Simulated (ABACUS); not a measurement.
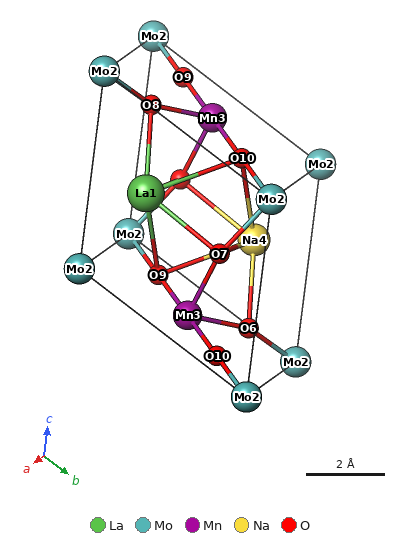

The structure (ball-and-stick view of the cell of the calculation, seen slightly off an axis; atoms are numbered from 1 in the order of the input). An atom can appear more than once, as a periodic image.

**NaLaMnMoO$_{6}$: band-structure run (part 1 of 4)**

System: NaLaMnMoO$_{6}$ (10 atoms in the cell).
Method: Kohn-Sham DFT of a periodic cell, r2SCAN, SG15 ONCV 1.2 PBE, spin-polarised (ABACUS 3.10.1).

The structure was built on a prototype by a generator; it need not be a known phase.

## Log
```
ABACUS v3.10.1

               Atomic-orbital Based Ab-initio Computation at UStc

 ------------------------------------------------------------------------------------

 READING GENERAL INFORMATION
                           global_out_dir = OUT.NaLaMnMoO6/
                           global_in_card = INPUT
                               pseudo_dir = ./
                              orbital_dir =
                                    DSIZE = 4
                                    GSIZE = 1

 READING UNITCELL INFORMATION
                                    ntype = 5
                  lattice constant (Bohr) = 1.88973
              lattice constant (Angstrom) = 1

 READING ATOM TYPE 1
                               atom label = La
                      L=0, number of zeta = 1
                      L=1, number of zeta = 1
                      L=2, number of zeta = 1
             number of atom for this type = 1
               magnetization of element 1 = 0

 READING ATOM TYPE 2
                               atom label = Mo
                      L=0, number of zeta = 1
                      L=1, number of zeta = 1
                      L=2, number of zeta = 1
             number of atom for this type = 1
               magnetization of element 2 = 1

 READING ATOM TYPE 3
                               atom label = Mn
                      L=0, number of zeta = 1
                      L=1, number of zeta = 1
                      L=2, number of zeta = 1
             number of atom for this type = 1
               magnetization of element 3 = 4

 READING ATOM TYPE 4
                               atom label = Na
                      L=0, number of zeta = 1
                      L=1, number of zeta = 1
                      L=2, number of zeta = 1
             number of atom for this type = 1
               magnetization of element 4 = 0

 READING ATOM TYPE 5
                               atom label = O
                      L=0, number of zeta = 1
                      L=1, number of zeta = 1
                      L=2, number of zeta = 1
             number of atom for this type = 6
               magnetization of element 5 = 0

                        TOTAL ATOM NUMBER = 10
DIRECT COORDINATES
    atom                   x                   y                   z     mag                  vx                  vy                  vz
taud_La1            0.7500000000        0.2500000000        0.5000000000  0.0000        0.0000000000        0.0000000000        0.0000000000
taud_Mo1            0.0000000000        0.0000000000        0.0000000000  1.0000        0.0000000000        0.0000000000        0.0000000000
taud_Mn1            0.5000000000        0.5000000000        0.0000000000  4.0000        0.0000000000        0.0000000000        0.0000000000
taud_Na1            0.2500000000        0.7500000000        0.5000000000  0.0000        0.0000000000        0.0000000000        0.0000000000
taud_O1            0.2076600000        0.2960700000        0.5037100000  0.0000        0.0000000000        0.0000000000        0.0000000000
taud_O2            0.2960500000        0.7923400000        0.0884100000  0.0000        0.0000000000        0.0000000000        0.0000000000
taud_O3            0.7923600000        0.7039500000        0.4962900000  0.0000        0.0000000000        0.0000000000        0.0000000000
taud_O4            0.7039300000        0.2076400000        0.9115900000  0.0000        0.0000000000        0.0000000000        0.0000000000
taud_O5            0.2519400000        0.2519400000        0.0000000000  0.0000        0.0000000000        0.0000000000        0.0000000000
taud_O6            0.7480600000        0.7480600000        0.0000000000  0.0000        0.0000000000        0.0000000000        0.0000000000

                          Volume (Bohr^3) = 780.322
                             Volume (A^3) = 115.632

 Lattice vectors: (Cartesian coordinate: in unit of a_0)
             +5.47998                  +0                  +0
           +0.0679818            +5.47956                  +0
             -2.77398            -2.73978            +3.85082
 Reciprocal vectors: (Cartesian coordinate: in unit of 2 pi/a_0)
            +0.182483         -0.00226396           +0.129843
                   -0           +0.182497           +0.129843
                   +0                  -0           +0.259685
 The esolver type has been set to : ksdft_pw

                PAO radial cut off (Bohr) = 7

 Read in pseudopotential file is La_ONCV_PBE-1.2.upf
                     pseudopotential type = NC
          exchange-correlation functional = PBE
                 nonlocal core correction = 0
                        valence electrons = 11
                                     lmax = 3
                           number of zeta = 0
                     number of projectors = 8
                           L of projector = 0
                           L of projector = 0
                           L of projector = 1
                           L of projector = 1
                           L of projector = 2
                           L of projector = 2
                           L of projector = 3
                           L of projector = 3
 XC functional updated to : MGGA_X_R2SCAN+MGGA_C_R2SCAN
          exchange-correlation functional = MGGA_X_R2SCAN+MGGA_C_R2SCAN
                PAO radial cut off (Bohr) = 7

 Read in pseudopotential file is Mo_ONCV_PBE-1.2.upf
                     pseudopotential type = NC
          exchange-correlation functional = PBE
                 nonlocal core correction = 0
                        valence electrons = 14
                                     lmax = 2
                           number of zeta = 0
                     number of projectors = 6
                           L of projector = 0
                           L of projector = 0
                           L of projector = 1
                           L of projector = 1
                           L of projector = 2
                           L of projector = 2
 XC functional updated to : MGGA_X_R2SCAN+MGGA_C_R2SCAN
          exchange-correlation functional = MGGA_X_R2SCAN+MGGA_C_R2SCAN
                PAO radial cut off (Bohr) = 7

 Read in pseudopotential file is Mn_ONCV_PBE-1.2.upf
                     pseudopotential type = NC
          exchange-correlation functional = PBE
                 nonlocal core correction = 0
                        valence electrons = 15
                                     lmax = 2
                           number of zeta = 0
                     number of projectors = 6
                           L of projector = 0
                           L of projector = 0
                           L of projector = 1
                           L of projector = 1
                           L of projector = 2
                           L of projector = 2
 XC functional updated to : MGGA_X_R2SCAN+MGGA_C_R2SCAN
          exchange-correlation functional = MGGA_X_R2SCAN+MGGA_C_R2SCAN
                PAO radial cut off (Bohr) = 7

 Read in pseudopotential file is Na_ONCV_PBE-1.2.upf
                     pseudopotential type = NC
          exchange-correlation functional = PBE
                 nonlocal core correction = 0
                        valence electrons = 9
                                     lmax = 1
                           number of zeta = 0
                     number of projectors = 4
                           L of projector = 0
                           L of projector = 0
                           L of projector = 1
                           L of projector = 1
 XC functional updated to : MGGA_X_R2SCAN+MGGA_C_R2SCAN
          exchange-correlation functional = MGGA_X_R2SCAN+MGGA_C_R2SCAN
                PAO radial cut off (Bohr) = 7

 Read in pseudopotential file is O_ONCV_PBE-1.2.upf
                     pseudopotential type = NC
          exchange-correlation functional = PBE
                 nonlocal core correction = 0
                        valence electrons = 6
                                     lmax = 1
                           number of zeta = 0
                     number of projectors = 4
                           L of projector = 0
                           L of projector = 0
                           L of projector = 1
                           L of projector = 1
 XC functional updated to : MGGA_X_R2SCAN+MGGA_C_R2SCAN
          exchange-correlation functional = MGGA_X_R2SCAN+MGGA_C_R2SCAN
     initial pseudo atomic orbital number = 0
 The readin total magnetization is 5

 SETUP THE ELECTRONS NUMBER
            electron number of element La = 11
      total electron number of element La = 11
            electron number of element Mo = 14
      total electron number of element Mo = 14
            electron number of element Mn = 15
      total electron number of element Mn = 15
            electron number of element Na = 9
      total electron number of element Na = 9
             electron number of element O = 6
       total electron number of element O = 36
            AUTOSET number of electrons:  = 85
                           occupied bands = 43
                                   NBANDS = 61
                                   NLOCAL = 90

%%%%%%%%%%%%%%%%%%%%%%%%%%%%%%%%%%%%%%%%%%%%%%%%%%%%%%%%%%%%%%%%%%%%%%%%%%%%%%%%%%%%%%%%%%%%%%%%%%%%%%%%%%
 Warning: the number of valence electrons in pseudopotential > 3 for La: [Xe] 5d1 6s2
 Warning: the number of valence electrons in pseudopotential > 6 for Mo: [Kr] 4d5 5s1
 Warning: the number of valence electrons in pseudopotential > 7 for Mn: [Ar] 3d5 4s2
 Warning: the number of valence electrons in pseudopotential > 1 for Na: [Ne] 3s1
 Pseudopotentials with additional electrons can yield (more) accurate outcomes, but may be less efficient.
 If you're confident that your chosen pseudopotential is appropriate, you can safely ignore this warning.
%%%%%%%%%%%%%%%%%%%%%%%%%%%%%%%%%%%%%%%%%%%%%%%%%%%%%%%%%%%%%%%%%%%%%%%%%%%%%%%%%%%%%%%%%%%%%%%%%%%%%%%%%%

 SETUP THE PLANE WAVE BASIS
 energy cutoff for charge/potential (unit:Ry) = 512
            fft grid for charge/potential = [ 75, 75, 75 ]
                        fft grid division = [ 1, 1, 1 ]
        big fft grid for charge/potential = [ 75, 75, 75 ]
                                     nbxx = 106875
                                     nrxx = 106875

 SETUP PLANE WAVES FOR CHARGE/POTENTIAL
                    number of plane waves = 152701
                         number of sticks = 4377

 PARALLEL PW FOR CHARGE/POTENTIAL
     PROC   COLUMNS(POT)             PW
        1           1094          38175
        2           1094          38175
        3           1095          38176
        4           1094          38175
 --------------- sum -------------------
        4           4377         152701
                            number of |g| = 7433
                                  max |g| = 46.3016
                                  min |g| = 0.0501641

----------- Double Check Mixing Parameters Begin ------------
mixing_type: broyden
mixing_beta: 0.4
mixing_gg0: 1
mixing_gg0_min: 0.1
mixing_beta_mag: 1.6
mixing_gg0_mag: 0
mixing_ndim: 8
----------- Double Check Mixing Parameters End ------------

 LATTICE VECTORS: (CARTESIAN COORDINATE: IN UNIT OF A0)
             +5.47998                  +0                  +0
           +0.0679818            +5.47956                  +0
             -2.77398            -2.73978            +3.85082
                       right hand lattice = 1
                                   NORM_A = 5.47998
                                   NORM_B = 5.47998
                                   NORM_C = 5.47998
                           ALPHA (DEGREE) = 120.411
                           BETA  (DEGREE) = 120.411
                           GAMMA (DEGREE) = 89.2892

 The lattice vectors have been changed (STRU_SIMPLE.cif)

(for optimal symmetric configuration:)
                             BRAVAIS TYPE = 6
                     BRAVAIS LATTICE NAME = 06. Tetrogonal I (body-centered)
                                    ibrav = 6
                                    IBRAV = 6
                                  BRAVAIS = BODY CENTERED TETROGONAL CELL
                       LATTICE CONSTANT A = 5.44588
                                C/A RATIO = 1.43187
Original cell was already a primitive cell.
                        ROTATION MATRICES = 16
              PURE POINT GROUP OPERATIONS = 4
                   SPACE GROUP OPERATIONS = 4
                                       C2 = 1
                                       C3 = 0
                                       C4 = 0
                                       C6 = 0
                                       S1 = 0
                                       S3 = 0
                                       S4 = 2
                                       S6 = 0
                              POINT GROUP = S_4
                                       C2 = 1
                                       C3 = 0
                                       C4 = 0
                                       C6 = 0
                                       S1 = 0
                                       S3 = 0
                                       S4 = 2
                                       S6 = 0
               POINT GROUP IN SPACE GROUP = S_4

 SETUP K-POINTS
                                    nspin = 2
                   Input type of k points = Monkhorst-Pack(Gamma)
                                   nkstot = 64
                       right hand lattice = 1
(for reciprocal lattice: )
                             BRAVAIS TYPE = 6
                     BRAVAIS LATTICE NAME = 06. Tetrogonal I (body-centered)
                                    ibrav = 6
                       right hand lattice = 1
(for k-lattice: )
                             BRAVAIS TYPE = 6
                     BRAVAIS LATTICE NAME = 06. Tetrogonal I (body-centered)
                                    ibrav = 6
                       right hand lattice = 1
                        ROTATION MATRICES = 16
                               nkstot_ibz = 14
K-POINTS REDUCTION ACCORDING TO SYMMETRY
     IBZ    DIRECT_X    DIRECT_Y    DIRECT_Z  WEIGHT  ibz2bz
       1  0.00000000  0.00000000  0.00000000  0.0156       0
       2 -0.25000000  0.00000000  0.25000000  0.1250       1
       3  0.50000000  0.00000000  0.50000000  0.0625       2
       4  0.25000000  0.25000000  0.50000000  0.1250       5
       5  0.25000000  0.50000000  0.25000000  0.1250       6
       6 -0.25000000  0.25000000  0.00000000  0.0625       7
       7  0.50000000  0.25000000  0.25000000  0.1250       9
       8  0.50000000  0.50000000  0.00000000  0.0312      10
       9  0.25000000  0.25000000  0.25000000  0.0312      21
      10 -0.25000000  0.25000000  0.25000000  0.0625      23
      11  0.50000000  0.50000000  0.25000000  0.0625      26
      12  0.50000000  0.25000000  0.50000000  0.1250      27
      13  0.25000000  0.25000000 -0.25000000  0.0312      31
      14  0.50000000  0.50000000  0.50000000  0.0156      42

                               nkstot now = 14
[... K-POINTS DIRECT COORDINATES: 14 rows ...]

           k-point number in this process = 14
       minimum distributed K point number = 14
[... stars of the k points ...]
                             nks(nspin=2) = 28
                          nkstot(nspin=2) = 28

[... K-POINTS CARTESIAN COORDINATES: 28 rows ...]

[... K-POINTS DIRECT COORDINATES: 28 rows ...]

 SETUP PLANE WAVES FOR WAVE FUNCTIONS
     energy cutoff for wavefunc (unit:Ry) = 128
              fft grid for wave functions = [ 75, 75, 75 ]
                    number of plane waves = 24349
                         number of sticks = 1289

 PARALLEL PW FOR WAVE FUNCTIONS
     PROC   COLUMNS(POT)             PW
        1            322           6087
        2            322           6087
        3            322           6087
        4            323           6088
 --------------- sum -------------------
        4           1289          24349

 SETUP NONLOCAL PSEUDOPOTENTIALS IN PLANE WAVE BASIS
 La non-local projectors:
 projector 1 L=0
 projector 2 L=0
 projector 3 L=1
 projector 4 L=1
 projector 5 L=2
 projector 6 L=2
 projector 7 L=3
 projector 8 L=3
 Mo non-local projectors:
 projector 1 L=0
 projector 2 L=0
 projector 3 L=1
 projector 4 L=1
 projector 5 L=2
 projector 6 L=2
 Mn non-local projectors:
 projector 1 L=0
 projector 2 L=0
 projector 3 L=1
 projector 4 L=1
 projector 5 L=2
 projector 6 L=2
 Na non-local projectors:
 projector 1 L=0
 projector 2 L=0
 projector 3 L=1
 projector 4 L=1
 O non-local projectors:
 projector 1 L=0
 projector 2 L=0
 projector 3 L=1
 projector 4 L=1
      TOTAL NUMBER OF NONLOCAL PROJECTORS = 124

 Init Non-Local PseudoPotential table :
 Init Non-Local-Pseudopotential done.

                                     npwx = 4813

 -------------------------------------------
 SELF-CONSISTENT
 -------------------------------------------
                                 init_chg = atomic

 PW ALGORITHM --------------- ION=   1  ELEC=   1--------------------------------

          total magnetism (Bohr mag/cell) = 4.967
       absolute magnetism (Bohr mag/cell) = 4.97963
                        nelec for spin up = 44.9835
                      nelec for spin down = 40.0165

 Density error is 3.89656132371
                          Error Threshold = 0.01
----------------------------------------------------------
     Energy           Rydberg                 eV
----------------------------------------------------------
 E_KohnSham     -676.9420310677      -9210.2688382139
 E_Harris       -668.4077885650      -9094.1545120627
 E_Fermi        0.9037029890         12.2955099499
----------------------------------------------------------

 PW ALGORITHM --------------- ION=   1  ELEC=   2--------------------------------
          total magnetism (Bohr mag/cell) = 2.55978750731
       absolute magnetism (Bohr mag/cell) = 3.81793312026
                        nelec for spin up = 43.7798937537
                      nelec for spin down = 41.2201062463

 Density error is 2.83027013929
                          Error Threshold = 0.0045841897926
----------------------------------------------------------
     Energy           Rydberg                 eV
----------------------------------------------------------
 E_KohnSham     -677.4710895568      -9217.4670482411
 E_Harris       -681.7486423859      -9275.6661402128
 E_Fermi        0.8455749259         11.5046370785
----------------------------------------------------------
```

Time and hardware: the r2SCAN band structure behind this (10 atoms in its input) needed 14 min of wall time on 4 MPI ranks of Intel Xeon 6975P-C (Granite Rapids). The host was shared with other jobs.
